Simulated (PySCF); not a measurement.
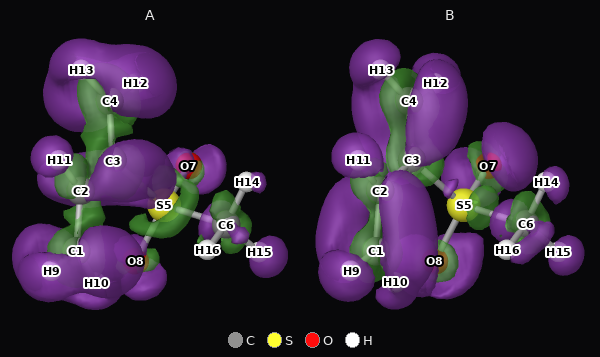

Figure. C5H8O2S, SMILES `C=CC(=C)S(C)(=O)=O`. The two Fukui functions at ±0.015 e/Å³ (purple positive, green negative).

Computed with PySCF, PBE/def2-SVP, geometry: GFN2-xTB. No frequency check shows the geometry to be a minimum. GFN2-xTB bond lengths at metals and heavier atoms can be off by up to 0.1 Å and shapes distorted, which carries into these values.

Input

```python
import numpy as np
from pyscf import gto, scf, dft
from pyscf.scf import atom_ks, atom_hf
from scipy.linalg import block_diag

def solve(mol, dm0=None, hcore=None):
    mf = (dft.UKS if mol.spin else dft.RKS)(mol, xc='pbe')
    mf.grids.level = 3
    mf = mf.density_fit(auxbasis='def2-universal-jkfit')
    mf.conv_tol, mf.max_cycle = 1e-8, 80
    if hcore is not None:
        mf.get_hcore = lambda *args: hcore
    mf.kernel(dm0)
    if not mf.converged:
        mf = mf.newton().run(mf.mo_coeff, mf.mo_occ, max_cycle=30)
    assert mf.converged, 'SCF not converged'
    return mf

mol = gto.M(atom='''
C      2.19130     1.13628    -0.15345
C      1.99557    -0.14737     0.12568
C      0.72994    -0.83821     0.01691
C      0.55601    -2.15082     0.08465
S     -0.78362     0.14762    -0.16473
C     -0.92394     0.98251     1.44685
O     -1.89626    -0.75416    -0.28798
O     -0.63024     1.14982    -1.18534
H      3.16692     1.58263    -0.06062
H      1.39653     1.76239    -0.51957
H      2.82347    -0.76824     0.44992
H     -0.43440    -2.56083    -0.01101
H      1.37618    -2.83918     0.21204
H     -1.02812     0.21437     2.20167
H     -1.80740     1.60788     1.41667
H     -0.03647     1.57948     1.60929
''', basis='def2-svp', charge=0, spin=0, verbose=4)
mf = solve(mol)
out = dict(e0=mf.e_tot, dm0=mf.make_rdm1(), c=mf.mo_coeff, occ=mf.mo_occ, eps=mf.mo_energy)
for name, dq, spin in [('cation', 1, 1), ('anion', -1, 1)]:
    ion = mol.copy().set(charge=mol.charge + dq, spin=spin).build()
    mi = solve(ion)
    if spin and dq > 0 and mol.nao < 130:
        c, _, stable, _ = mi.stability(return_status=True)
        if not stable:
            mi = solve(ion, mi.make_rdm1(c, mi.mo_occ))
    print(name, 'vertical energy change / eV', (mi.e_tot - mf.e_tot) * 27.211386)
    out.update({'e_' + name: mi.e_tot, 'dm_' + name: mi.make_rdm1(), 's2_' + name: mi.spin_square()[0], 'eps_' + name: mi.mo_energy, 'occ_' + name: mi.mo_occ})
# spherically averaged free atoms, for the promolecule
atm = atom_ks.get_atm_nrks(mol, xc='pbe')
pro = block_diag(*[(atm[a[0]][2] * atm[a[0]][3]) @ atm[a[0]][2].T for a in mol._atom])
np.savez('result.npz', pro=pro, **out)
```

Command:

```sh
OMP_NUM_THREADS=1 python input.py
```

The run took 7.5 min on 1 thread of AMD EPYC (Zen 3) (shared host), peak memory 0.81 GiB.

Partitions, critical points and surface values were worked out afterwards from this run's density.

> Which panel is f⁻ (electron removed) and which f⁺ (electron added)?

A is f⁺, B is f⁻. f⁻ (Hirshfeld-condensed) is largest on C1 (0.14), C4 (0.13) and O7 (0.12); the vertical ionisation energy is 9.21 eV (the stability of the cation's solution wasn't checked). f⁺ (Hirshfeld-condensed) is largest on C4 (0.18) and C1 (0.15); the vertical electron affinity is −0.33 eV (the stability of the anion's solution wasn't checked; negative, but this basis has no diffuse functions, so it doesn't show that the anion is unbound).

> What chemical potential and hardness follow from the two energies?

μ = −(I + A)/2 = −4.44 eV and η = I − A = 9.54 eV.
